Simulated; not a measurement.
# HfTe2 (model cell, started as fluorite): a soft mode frozen in

Which phase does HfTe2 (model cell, started as fluorite) fall into along its unstable mode, and how much energy does it gain?

Program: an electronic-structure code. Level of theory: DFT PBEsol, scalar-relativistic, plane waves, PAW; PAW set soft_1. Results are calculated unless marked as measured.

The structure was built from a prototype and need not be the compound's stable phase.

## (1) Set-up

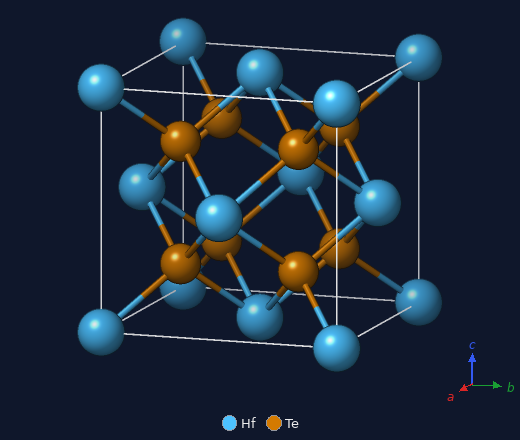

The starting structure, seen slightly off an axis (hafnium blue, tellurium orange). This picture shows the conventional cell, with its axes. Some periodic images of atoms are drawn too.

## (2) Phonons on a q mesh

The cell comes from relaxations at this level that are not shown. Stability and thermal properties need the whole zone. Linear response on a 4×4×4 q mesh gives force constants as far as a supercell of that size would.

Input file input.yaml:

```yaml
crystal:
  lattice:
    - [0.0, 3.4941924676, 3.4941924676]
    - [3.4941924676, 0.0, 3.4941924676]
    - [3.4941924676, 3.4941924676, 0.0]
  atoms:
    - { symbol: Hf, position: [0.0, 0.0, 0.0] }
    - { symbol: Te, position: [0.25, 0.25, 0.25] }
    - { symbol: Te, position: [0.75, 0.75, 0.75] }
kpoints:
  mp_grid: { grid: [12, 12, 12] }
hamiltonian:
  xc: pbesol
  pseudopotentials: { kind: paw, paw: { folder: soft_1 }, xc_functional: pbe }
scf:
  occupations: { method: methfessel_paxton, width: 0.2 }
output:
  eigenvalues: true
phonons:
  method: dfpt
  qmesh: [4, 4, 4]
  temperatures: { t_max: 1000, t_step: 50 }
  qpath:
    path:
      - [[0.0, 0.0, 0.0], [0.5, 0.0, 0.5], [0.625, 0.25, 0.625]]
      - [[0.375, 0.375, 0.75], [0.0, 0.0, 0.0], [0.5, 0.5, 0.5], [0.5, 0.25, 0.75], [0.5, 0.0, 0.5]]
    npoints: 10
```

Run with:

```bash
dft run input.yaml --threads 4 --pin off --max-ram 10240MiB --backend cpu --events-out ev --progress --plain --runs-dir out
```

Numbers of over 12 decimals in the logs are rounded to 6 here.

Output:

```text
Warning: phonons: the dynamical matrix that this run interpolates holds no multipole term above the dipole-dipole one, and a site of this crystal is no centre of inversion, so its interpolated transverse optical and acoustic branches and sound speeds can stay off near Gamma, and the density of states and the thermodynamics with them. What a run solves at a wave vector of phonons.qpoints, Gamma apart, where the deck admits one, is free of this, and under fd what a larger phonons.supercell samples
Engine: dft, aarch64-unknown-linux-gnu
Pseudopotentials: kind: paw
Pseudopotential: Hf, paw, valence charge 26, recommended cutoff 420 eV (normal), soft_1/Hf.paw
Pseudopotential: Te, paw, valence charge 16, recommended cutoff 420 eV (normal), soft_1/Te.paw
Functional definition: PBEsol
  exchange = pbesol_x
  correlation = pbesol_c
Crystal: 3 atoms, lattice volume = 85.324 Å³
Basis set: ecut = 420 eV, 1687 PW (Γ), exchange–correlation on 72×72×72 points (8 copies of the dense FFT grid, shifted against one another)
Bands: 35, of which v1, the nominal top of the filled ones, is band 29 counted from 1 (28 counted from 0)
Symmetry: 48 space group operations
k-points: 72 of 1728
Non-local potential: Hf, projectors of the file, l = 0: 3, l = 1: 2, l = 2: 2, l = 3: 3
Non-local potential: Te, projectors of the file, l = 0: 2, l = 1: 2, l = 2: 2, l = 3: 1
PAW form: soft (Blöchl's): semilocal exchange-correlation on the pseudo side does not see the compensation charge
PAW frozen core: Hf, regenerated for the run's functional, and the local potential with it (the file was generated under x = pbe(κ = 0.804, μ = 0.219515), c = pbe(β = 0.066725))
PAW frozen core: Te, regenerated for the run's functional, and the local potential with it (the file was generated under x = pbe(κ = 0.804, μ = 0.219515), c = pbe(β = 0.066725))
PAW one-centre angular grid: Hf, 590 points (default); XC on 64 Gauss nodes
PAW one-centre angular grid: Te, 590 points (default); XC on 64 Gauss nodes
Initial density: superposition of atomic densities (chi_scale 0.1, normalization cell, long waves kept (reshape's long-wave potential 0.00 eV rms))
Initial wavefunctions: pseudopotential atomic-orbital guess
Functional: x = pbesol(κ = 0.804, μ = 0.123457), c = pbesol(β = 0.046)
SCF iter   1: F=—  HF=-29405.740341 eV  |F-HF|=—  |Δ(HF+E_count)|=         —  Δρ=7.94e-2  dr2=1.37e1  ethr=3.10e-3  ⟨swp⟩=5.9  Hψ=9529  notcnv=0
preconditioner: auto → LDOS  [metal: Δε(μ)=0.002 eV  Ē_g=12.539 eV  σ=0.200 eV  W_gap=0.01  n_scr=26 (ndim 8)  ℏωp=22.0 eV  f_vac=0.048  D(μ)=6.28/eV (n_scr^D=64)  β→1.0]
SCF iter   2: F=—  HF=-29403.786194 eV  |F-HF|=—  |Δ(HF+E_count)|=    1.95e0  S|Δr|=    0.00e0  Δρ=4.29e-2  dr2=1.55e0  ethr=3.10e-3  ⟨swp⟩=4.0  Hψ=6170  notcnv=0  defer=11
preconditioner: auto → Kerker (q_TF=auto, 2.558 Å⁻¹)  [metal: Δε(μ)=0.080 eV  Ē_g=10.821 eV  σ=0.200 eV  W_gap=0.32  n_scr=26 (ndim 8)  ℏωp=22.0 eV  f_vac=0.052  D(μ)=1.00/eV (n_scr^D=0)  β→0.5]
SCF iter   3: F=—  HF=-29403.317172 eV  |F-HF|=—  |Δ(HF+E_count)|=   4.69e-1  S|Δr|=    0.00e0  Δρ=1.09e-2  dr2=1.51e-1  ethr=2.67e-3  ⟨swp⟩=3.0  Hψ=5383  notcnv=0  defer=2
SCF iter   4: F=—  HF=-29403.302630 eV  |F-HF|=—  |Δ(HF+E_count)|=   1.45e-2  S|Δr|=    0.00e0  Δρ=6.30e-3  dr2=5.22e-2  ethr=2.60e-4  ⟨swp⟩=2.2  Hψ=4178  notcnv=0  defer=2
SCF iter   5: F=—  HF=-29403.285677 eV  |F-HF|=—  |Δ(HF+E_count)|=   1.70e-2  S|Δr|=    0.00e0  Δρ=2.47e-3  dr2=1.56e-2  ethr=9.00e-5  ⟨swp⟩=2.0  Hψ=3444  notcnv=0  defer=2
SCF iter   6: F=—  HF=-29403.281794 eV  |F-HF|=—  |Δ(HF+E_count)|=   3.88e-3  S|Δr|=    0.00e0  Δρ=1.25e-3  dr2=2.65e-3  ethr=2.70e-5  ⟨swp⟩=2.0  Hψ=4021  notcnv=0  defer=2
SCF iter   7: F=—  HF=-29403.282812 eV  |F-HF|=—  |Δ(HF+E_count)|=   1.02e-3  S|Δr|=    0.00e0  Δρ=4.21e-4  dr2=2.55e-4  ethr=4.57e-6  ⟨swp⟩=2.0  Hψ=2982  notcnv=0  defer=1
SCF iter   8: F=—  HF=-29403.283104 eV  |F-HF|=—  |Δ(HF+E_count)|=   2.92e-4  S|Δr|=    0.00e0  Δρ=1.32e-4  dr2=1.63e-5  ethr=4.40e-7  ⟨swp⟩=2.0  Hψ=4631  notcnv=0  defer=1
SCF iter   9: F=—  HF=-29403.283130 eV  |F-HF|=—  |Δ(HF+E_count)|=   2.59e-5  S|Δr|=    0.00e0  Δρ=3.63e-5  dr2=1.61e-6  ethr=2.81e-8  ⟨swp⟩=2.0  Hψ=4697  notcnv=0  defer=1
SCF iter  10: F=—  HF=-29403.283134 eV  |F-HF|=—  |Δ(HF+E_count)|=   4.15e-6  S|Δr|=    0.00e0  Δρ=7.11e-6  dr2=4.77e-8  ethr=2.77e-9  ⟨swp⟩=2.0  Hψ=3649  notcnv=0  defer=1
[...]
SCF iter  12: F=—  HF=-29403.283134 eV  |F-HF|=—  |Δ(HF+E_count)|=   1.06e-8  S|Δr|=    0.00e0  Δρ=4.97e-7  dr2=1.74e-10  ethr=4.38e-12  ⟨swp⟩=3.0  Hψ=5469  notcnv=0  defer=1
SCF iter  13: F=—  HF=-29403.283134 eV  |F-HF|=—  |Δ(HF+E_count)|=  5.89e-10  S|Δr|=    0.00e0  Δρ=8.85e-8  dr2=4.70e-12  ethr=1.00e-12  ⟨swp⟩=4.7  Hψ=13747  notcnv=0
SCF iter  14: F=-29403.283134 eV  HF=-29403.283134 eV  |F-HF|=3.64e-12  |Δ(HF+E_count)|=  3.64e-12  S|Δr|=    0.00e0  Δρ=1.88e-8  dr2=2.11e-13  ethr=1.00e-12  ⟨swp⟩=5.8  Hψ=10847  notcnv=0
SCF 1 converged in 14 iterations: F = -29403.283134 eV  dr2 = 2.11e-13
  greatest PAW one-centre occupation: 0.998 electrons in one spin orbital (limit 2), on the Hf atom at site 0 (counted from 0), in its partial waves of l = 3
Initial density: read from a saved state, or passed on in memory by an earlier SCF of this step, an earlier step, the calling program or the single point that the run made first
iter 1 solved again at ethr=3.06e-7 eV; its pass at ethr=3.10e-3 eV (dr2=1.77e-4 eV) is discarded
SCF iter   1: F=—  HF=-29403.283136 eV  |F-HF|=—  |Δ(HF+E_count)|=         —  Δρ=5.79e-7  dr2=1.78e-10  ethr=3.06e-7  ⟨swp⟩=3.2  Hψ=16358  notcnv=0
eigensolver tolerance schedule: the retry pair's looser diagonalisation over-reported the residual by 994354.88 of it (diagonalisation noise at an unbounded share of the residual, at the tolerance the schedule requests for it); recorded, not acted on — ethr = c·dr2/N_el stays at c = 1.0e-1
preconditioner: auto → LDOS  [metal: Δε(μ)=0.068 eV  Ē_g=11.308 eV  σ=0.200 eV  W_gap=0.28  n_scr=26 (ndim 8)  ℏωp=22.0 eV  f_vac=0.072  D(μ)=1.32/eV (n_scr^D=8)  β→1.0]
SCF iter   2: F=—  HF=-29403.283134 eV  |F-HF|=—  |Δ(HF+E_count)|=   1.30e-6  S|Δr|=    0.00e0  Δρ=6.66e-7  dr2=2.26e-10  ethr=1.00e-12  ⟨swp⟩=4.1  Hψ=7311  notcnv=0
SCF iter   3: F=—  HF=-29403.283134 eV  |F-HF|=—  |Δ(HF+E_count)|=  4.37e-11  S|Δr|=    0.00e0  Δρ=3.18e-7  dr2=5.61e-11  ethr=1.00e-12  ⟨swp⟩=2.5  Hψ=4383  notcnv=0
SCF iter   4: F=—  HF=-29403.283134 eV  |F-HF|=—  |Δ(HF+E_count)|=  3.64e-12  S|Δr|=    0.00e0  Δρ=2.33e-7  dr2=2.87e-11  ethr=1.00e-12  ⟨swp⟩=1.0  Hψ=2520  notcnv=0
SCF iter   5: F=—  HF=-29403.283134 eV  |F-HF|=—  |Δ(HF+E_count)|=  7.28e-12  S|Δr|=    0.00e0  Δρ=1.71e-7  dr2=1.54e-11  ethr=1.00e-12  ⟨swp⟩=1.0  Hψ=2520  notcnv=0
SCF iter   6: F=-29403.283134 eV  HF=-29403.283134 eV  |F-HF|=0.00e0  |Δ(HF+E_count)|=  7.28e-12  S|Δr|=    0.00e0  Δρ=1.05e-7  dr2=5.88e-12  ethr=1.00e-12  ⟨swp⟩=2.5  Hψ=5249  notcnv=0
SCF 2 converged in 6 iterations: F = -29403.283134 eV  dr2 = 5.88e-12
phonons: the bands overlap, so this run is a metal and interpolates without the dipole-dipole term. If the crystal is really an insulator or semiconductor, its LO-TO splitting is missing
NSCF: frozen V_eff on 72 k-points
NSCF: frozen V_eff on 163 k-points
DFPT response loops at q = (0, 0, 0) (fractional): preconditioner auto → Kerker (q_TF=auto, 2.558 Å⁻¹) (partly filled bands, converged f_vac=0.072); β = 1.00, the filter's whole step (`scf.mixing.beta` (0.50) is not read by the response loops under this deck's `scf.mixing.preconditioner`; to damp them name `kerker` or `kerker_dos`, under which they read `scf.mixing.beta`, and type it under 1.00, their step now; both keys bind the ground state too); Broyden in place of MSR1
NSCF: frozen V_eff on 1872 k-points
DFPT response loops at q = (0, 0, 0.25) (fractional): mixed as the last ones told, above
NSCF: frozen V_eff on 952 k-points
DFPT response loops at q = (0, 0, -0.5) (fractional): mixed as the last ones told, above
NSCF: frozen V_eff on 1020 k-points
DFPT response loops at q = (0, 0.25, 0.25) (fractional): mixed as the last ones told, above
NSCF: frozen V_eff on 3456 k-points
DFPT response loops at q = (0, 0.25, -0.5) (fractional): mixed as the last ones told, above
phonons.qmesh, q = [0.0000, 0.2500, -0.5000]: its response loops start from zero, take more passes and end by a threshold: the memory limit or budget leaves too little room for the subspace of the ground state's own states beside the solves, or none could be made (phonons.method)
NSCF: frozen V_eff on 1872 k-points
DFPT response loops at q = (0, 0.25, -0.25) (fractional): mixed as the last ones told, above
NSCF: frozen V_eff on 560 k-points
DFPT response loops at q = (0, -0.5, -0.5) (fractional): mixed as the last ones told, above
NSCF: frozen V_eff on 1020 k-points
DFPT response loops at q = (0.25, -0.5, -0.25) (fractional): mixed as the last ones told, above
SCF converged after 14 iterations
Stability not checked: this state was not tested for a lower state beside it, because cold or Methfessel-Paxton smearing, or corrected tetrahedra, fill the levels in a way that the test cannot read (fill_not_monotonic; see scf.lower_state_search)
Free energy (F): -29403.283134 eV
Harris-Foulkes:  -29403.283134 eV  (|F-HF|=3.64e-12)
Internal energy: -29403.292039 eV  (E = F + TS)
E sigma→0 (E₀):  -29403.285361 eV
Entropy (-TS):   0.008904 eV (2.968 meV/atom)
Fermi energy:    12.315039 eV
--- Per-component energies (eV) ---
  E_band       = -614.031035
  E_kinetic    = 753.044663
  E_local      = -10800.822080  (includes V_loc(G=0)·N_el)
  E_nonlocal   = 203.361452
  E_hartree    = 5271.188636
  E_xc         = -507.210201
  E_vxc        = -458.003763  (∫ρ·V_xc dr)
  E_paw        = -16763.623285  (= ΣΔE_a)
  E_vpaw       = -853.988861  (= ΣTr[D̂ρ^β])
  E_aug_tail   = 0.000278  (compensation charges beyond the density's cutoff)
  E_ewald      = -7561.232181
  E_core_change = 2.000679  (= ΣΔE_core)
  E_smearing   = 0.008904  (= −TS)
  E_closure    = -0.000000  (closes the sum)
  Σ components = -29403.283134   (vs F -29403.283134, Δ=0.00e0)
--- Band table (eV; the first three rows and the last of 72) ---
  k-point 0: bands = [... 25 lower, 7.5504, 11.8134, 11.8134, 11.8134, 12.2248, 12.2248, 15.1888, 15.2227, ... 2 higher]
  k-point 1: bands = [... 25 lower, 7.7012, 11.3894, 11.3894, 11.4608, 12.6002, 12.6002, 14.7386, 15.2229, ... 2 higher]
  k-point 2: bands = [... 25 lower, 8.0865, 10.7042, 10.8446, 10.8446, 12.9321, 12.9321, 14.1930, 15.3274, ... 2 higher]
  k-point 71: bands = [... 25 lower, 9.1882, 9.1882, 10.8822, 12.5286, 13.0623, 13.1490, 14.5242, 14.5242, ... 2 higher]
--- Phonons (Γ-DFPT): 2 representative perturbations + reference (Σ response iterations 6) ---
  ASR residual: 8.506e-5 → 0.000e0 eV/Å²; symmetrization residual: 3.413e-6 eV/Å²
  ASR residual per site (eV/Å²): 6.59e-5 8.51e-5 8.51e-5
  Γ frequencies (cm⁻¹): 0.00 0.00 0.00 101.29 101.29 101.29 121.29 121.29 121.29
--- Phonons (arbitrary-q DFPT): 8 irreducible q on the 4×4×4 mesh ---
  q = [0.0000, 0.0000, 0.0000] (star 1, of the zone-centre solve; hermiticity 1.54e-6, symmetrization 6.30e-12): -0.00 -0.00 0.00 101.29 101.29 101.29 121.29 121.29 121.29
  q = [0.0000, 0.0000, 0.2500] (star 8, 2 solved perturbations on 936 of 1728 k-point pairs; hermiticity 5.52e-6, symmetrization 7.91e-12): 30.83 30.83 56.97 95.00 102.35 102.35 112.57 117.48 117.48
  q = [0.0000, 0.0000, -0.5000] (star 4, 2 solved perturbations on 476 of 1728 k-point pairs; hermiticity 4.71e-6, symmetrization 1.88e-11): 38.94 38.94 83.41 97.95 104.72 104.72 105.45 109.93 109.93
  q = [0.0000, 0.2500, 0.2500] (star 6, 4 solved perturbations in 1608 linear systems a pass and spin channel, the states on 510 of 1728 k-point pairs; hermiticity 3.34e-6, symmetrization 1.38e-12): 13.50 13.50 78.77 81.15 86.72 86.72 121.53 125.16 125.16
  q = [0.0000, 0.2500, -0.5000] (star 24, 4 solved perturbations in 5328 linear systems a pass and spin channel, the states on 1728 of 1728 k-point pairs; hermiticity 2.18e-5, symmetrization 4.13e-12): 11.35 31.45 47.79 71.81 85.05 94.06 119.98 121.30 132.55
  q = [0.0000, 0.2500, -0.2500] (star 12, 4 solved perturbations in 2892 linear systems a pass and spin channel, the states on 936 of 1728 k-point pairs; hermiticity 6.69e-6, symmetrization 4.28e-12): 25.13 45.92 69.74 80.72 96.24 100.35 109.32 111.27 128.06
  q = [0.0000, -0.5000, -0.5000] (star 3, 4 solved perturbations in 886 linear systems a pass and spin channel, the states on 280 of 1728 k-point pairs; hermiticity 1.69e-6, symmetrization 4.62e-12): -107.54 18.95 18.95 75.23 75.23 100.99 126.25 126.25 144.53
  q = [0.2500, -0.5000, -0.2500] (star 6, 4 solved perturbations in 1544 linear systems a pass and spin channel, the states on 510 of 1728 k-point pairs; hermiticity 6.99e-6, symmetrization 6.86e-12): -25.85 28.94 47.91 65.00 65.00 107.51 107.51 133.15 134.37
  sum rule: each row above includes the acoustic sum rule's correction from the zone centre's row sums; it moved no ω² by more than (0.43 cm⁻¹)²
  mesh force constants: q→R imaginary residual 8.83e-18; ASR residual 8.506e-5 → 0.000e0 eV/Å²; symmetrization residual 4.441e-15 eV/Å²
  interpolated dispersion: 62 rows × 9 modes
  density of states and harmonic sums: on the 16×16×16 q-mesh, interpolated from the force constants of a 4×4×4 supercell (no non-analytic term)
  largest difference from the sums on the solved wave vectors: F 5.32e-2 eV, S 6.05e-5 and C_V 9.25e-6 eV/K
  zero-point energy: 0.045803 eV/cell   skipped modes (ω ≤ 0): 42, of them read as no rigid motion or as one in doubt: 39 (2.717e-1 modes/cell left out, lowest -107.54 cm⁻¹)   left out of the sums: 3.03e-2 of the cell's modes: C_V's classical limit lies that fraction below 3 k_B per atom; for a crystal, a wire or a layer, F and S can be off by more, and a phonons.interpolated_qmesh denser along its periods is the remedy for the sampling
```

It took 49 min on 4 threads of Arm Neoverse V1, shared host; peak memory 7.5 GiB.

Numbers from this step:

```
volume per atom                                         : 28.44 Å³
gap on the k-mesh                                       : 0 eV
sum-rule residual before enforcement                    : 8.51e-5 eV/Å²
lowest frequency on the path                            : -107.5 cm⁻¹
point group                                             : m-3m
highest frequency on the path or at a solved wavevector : 144.5 cm⁻¹
highest optical mode at the zone centre (no LO-TO term) : 121.3 cm⁻¹
lowest optical zone-centre mode                         : 101.3 cm⁻¹
lowest mode on the q mesh (acoustic modes at Γ apart)   : -107.5 cm⁻¹
```

Frequencies (cm⁻¹) solved at each irreducible wavevector; negative means imaginary. Frequencies by wavevector, by row:

| q in reciprocal lattice units | star | mode 1 | mode 2 | mode 3 | mode 4 | mode 5 | mode 6 | mode 7 | mode 8 | mode 9 |
| --- | --- | --- | --- | --- | --- | --- | --- | --- | --- | --- |
| 0 0 0 | 1 | 0 | 0 | 0 | 101.3 | 101.3 | 101.3 | 121.3 | 121.3 | 121.3 |
| 0 0 0.25 | 8 | 30.8 | 30.8 | 57 | 95 | 102.3 | 102.3 | 112.6 | 117.5 | 117.5 |
| 0 0 -0.5 | 4 | 38.9 | 38.9 | 83.4 | 98 | 104.7 | 104.7 | 105.5 | 109.9 | 109.9 |
| 0 0.25 0.25 | 6 | 13.5 | 13.5 | 78.8 | 81.2 | 86.7 | 86.7 | 121.5 | 125.2 | 125.2 |
| 0 0.25 -0.5 | 24 | 11.3 | 31.4 | 47.8 | 71.8 | 85 | 94.1 | 120 | 121.3 | 132.6 |
| 0 0.25 -0.25 | 12 | 25.1 | 45.9 | 69.7 | 80.7 | 96.2 | 100.3 | 109.3 | 111.3 | 128.1 |
| 0 -0.5 -0.5 | 3 | -107.5 | 18.9 | 18.9 | 75.2 | 75.2 | 101 | 126.2 | 126.2 | 144.5 |
| 0.25 -0.5 -0.25 | 6 | -25.9 | 28.9 | 47.9 | 65 | 65 | 107.5 | 107.5 | 133.2 | 134.4 |

Interpolated from a 4×4×4 q mesh. Phonon branches along the path, in cm⁻¹:

| point | branch 1 | branch 2 | branch 3 | branch 4 | branch 5 | branch 6 | branch 7 | branch 8 | branch 9 |
| --- | --- | --- | --- | --- | --- | --- | --- | --- | --- |
| Γ | 0 | 0 | 0 | 101 | 101 | 101 | 121 | 121 | 121 |
| X | -108 | 19 | 19 | 75 | 75 | 101 | 126 | 126 | 144 |
| U | -61 | 35 | 46 | 65 | 82 | 98 | 120 | 122 | 139 |
| jump to K | -61 | 35 | 46 | 65 | 82 | 98 | 120 | 122 | 139 |
| Γ | 0 | 0 | 0 | 101 | 101 | 101 | 121 | 121 | 121 |
| L | 39 | 39 | 83 | 98 | 105 | 105 | 105 | 110 | 110 |
| W | -26 | 29 | 48 | 65 | 65 | 108 | 108 | 133 | 134 |
| X | -108 | 19 | 19 | 75 | 75 | 101 | 126 | 126 | 144 |

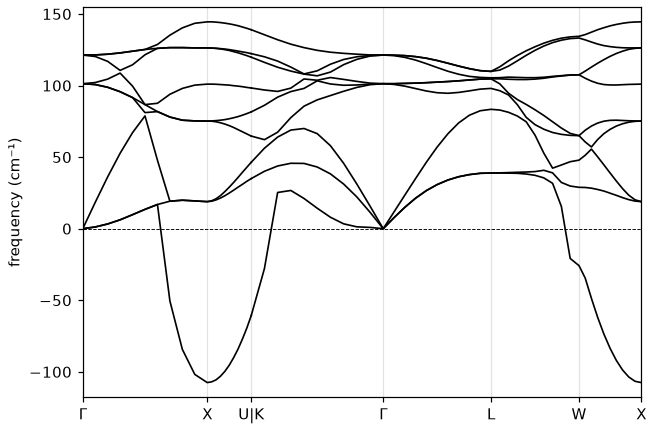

Phonon branches along the path.

Symmetry leaves 8 wavevectors to solve. The lowest mode among them, the acoustic zeros apart, lies at q = (0, -0.5, -0.5) and is imaginary, 107.5i cm⁻¹, so the energy falls along it.

## (3) The mode frozen in, largest atomic shift 0 Å

The mode followed lies at q = (0, -0.5, -0.5) with frequency 107.5i cm⁻¹, the softest among the wavevectors solved. At small amplitude the distorted cell has space group no. 137 by a symmetry search on the positions. The undistorted cell that holds it gives the zero of energy on the same k mesh.

System of this step: HfTe2 (model cell, started as fluorite). It takes space group Fm-3m (No. 225, cubic). The conventional cell has a = 6.988 Å, b = 6.988 Å, c = 6.988 Å, α = 90.00°, β = 90.00°, γ = 90.00°. Nearest to Hf lie 8 Te at 3.03 Å. Nearest to Te lie 4 Hf at 3.03 Å. Farther neighbours and most contacts between anions are not listed.

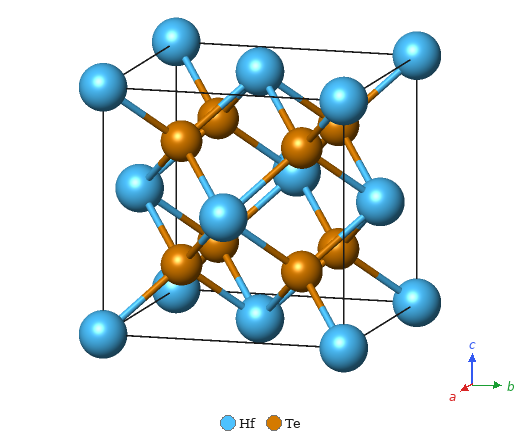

The cell of this step (hafnium blue, tellurium orange). Some periodic images of atoms are drawn too.

input.yaml, the sections that differ from step 2:

```yaml
crystal:
  lattice:
    - [0.0, -3.4941924676, -3.4941924676]
    - [0.0, 3.4941924676, -3.4941924676]
    - [6.9883849353, 0.0, 0.0]
  atoms:
    - { symbol: Hf, position: [0.5, 0.5, 0.5] }
    - { symbol: Hf, position: [0.0, 0.0, 0.0] }
    - { symbol: Te, position: [0.0, 0.5, 0.75] }
    - { symbol: Te, position: [0.5, 0.0, 0.25] }
    - { symbol: Te, position: [0.0, 0.5, 0.25] }
    - { symbol: Te, position: [0.5, 0.0, 0.75] }
kpoints:
  mp_grid: { grid: [8, 8, 6] }
output:
  forces: true
  stress: true
  eigenvalues: true
# hamiltonian, scf: as in step 2
# phonons: removed
```

Output:

```text
[...]
Crystal: 6 atoms, lattice volume = 170.648 Å³
Basis set: ecut = 420 eV, 3347 PW (Γ), exchange–correlation on 72×72×96 points (8 copies of the dense FFT grid, shifted against one another)
Bands: 70, of which v1, the nominal top of the filled ones, is band 58 counted from 1 (57 counted from 0)
Symmetry: 32 space group operations
[...]
k-points: 60 of 384
[...]
k-point 0: bands = [... 54 lower, 11.3752, 11.8091, 11.8091, 11.8098, 12.2307, 12.2311, 13.0459, 13.5479, ... 8 higher]
  k-point 1: bands = [... 54 lower, 10.8821, 11.4684, 11.7886, 11.7886, 12.2748, 12.5241, 12.6649, 12.9758, ... 8 higher]
  k-point 2: bands = [... 54 lower, 11.1284, 11.1284, 11.6803, 11.6803, 11.7369, 12.4001, 12.5497, 12.7997, ... 8 higher]
  k-point 59: bands = [... 54 lower, 10.8848, 10.8848, 12.5351, 12.5351, 13.0683, 13.0683, 13.1434, 13.1434, ... 8 higher]
[key lines of the parts left out:]
SCF converged after 9 iterations
Free energy (F): -58806.555993 eV
Fermi energy:    12.340653 eV
P = ⅓ Tr σ = -0.0787 GPa (-0.787 kbar)
```

Run time: 15 s. Hardware: 4 threads; peak memory 0.86 GiB.

Numbers from this step:

```yaml
pressure: -0.07866 GPa
energy_from_the_undistorted_cell: 0 meV/atom
```

The run ends at a pressure of -0.08 GPa.

(Part 1 of 3 ends here.)

[Logs are printed without paths, hosts, clocks, repeated set-up lines and the standing remarks that a program may print on its own settings, such as how far it seeks lower states.]

[Hosts, paths, dates, database ids (printed as entryN), source tags and the programs' standing remarks are cut or masked in the printed files.]
